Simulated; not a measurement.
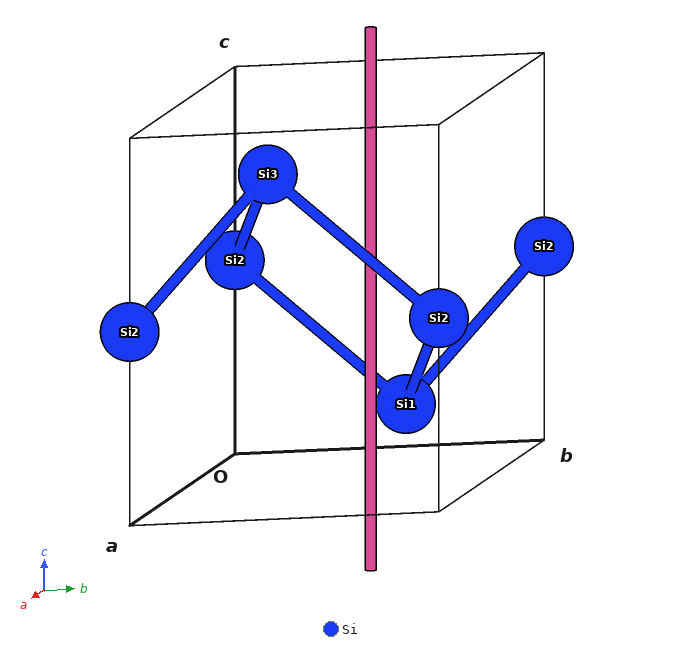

The coloured rod is the axis of a symmetry operation of the crystal. Crystal: Si, coordinates from a relaxation with the program, DFT PBE, scalar-relativistic, plane waves, PAW; the starting structure was generated, so it need not be a known form of this composition. All values are computed from the atomic coordinates in the standard setting (tolerance 0.002 Å).

a = 3.538 Å, b = 3.538 Å, c = 4.490 Å, α = 90.00°, β = 90.00°, γ = 120.00°.

| atom | x | y | z |
| --- | --- | --- | --- |
| Si1 | 0.3333 | 0.6667 | 0.1667 |
| Si2 | 0.0000 | 0.0000 | 0.5000 |
| Si3 | 0.6667 | 0.3333 | 0.8333 |

Take the operation x, y, z → −x+y+2/3, −x+4/3, z+1/3.

What kind of operation is it, and where does it lie?

It is a 3₂ screw rotation with translation (0, 0, 1/3), about the line along [0 0 1] through (2/3, 2/3, 1/2).

Onto which atom does it carry each atom (up to whole multiples of a, b and c)?

Si1 → Si2, Si2 → Si3, Si3 → Si1.

What is the crystal's space group?

No. 166, R-3m, hexagonal axes.

Timing: the PBE cell relaxation behind this needed 14 s on one thread (processor not recorded). The program was a development build.
